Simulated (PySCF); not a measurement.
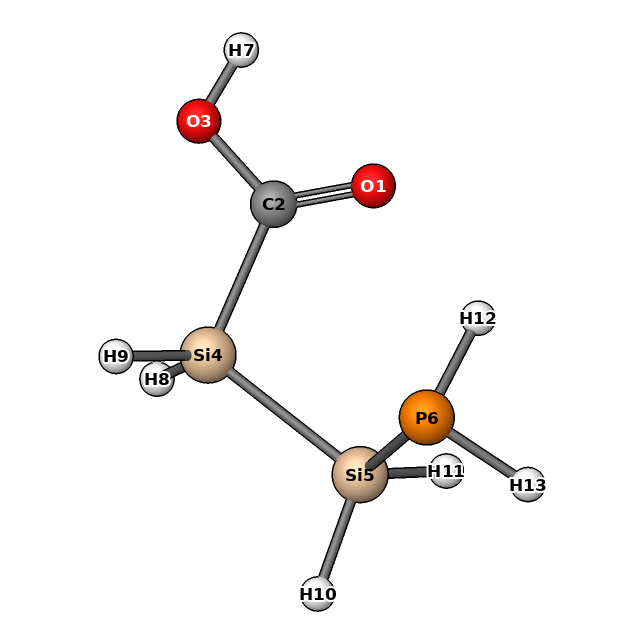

The questions are on isotropic NMR shieldings of the Si atoms. The geometry was computed by an optimisation with PBE0-D3(BJ)/def2-SVP. No frequency run is at hand to confirm it as a minimum. Level of theory: GIAO PBE0/STO-3G NMR shielding, non-relativistic, gas phase (PySCF 2.14.0).

List the isotropic NMR shieldings of the Si atoms.

| atom | σ (ppm) |
| --- | --- |
| Si4 | 580.6 |
| Si5 | 572.6 |

The PBE0/STO-3G NMR shielding run behind this (13 atoms in its input) needed 4.3 s of wall time on one thread of Arm Neoverse V2, with a peak memory of 0.37 GiB. The host was shared with other jobs.
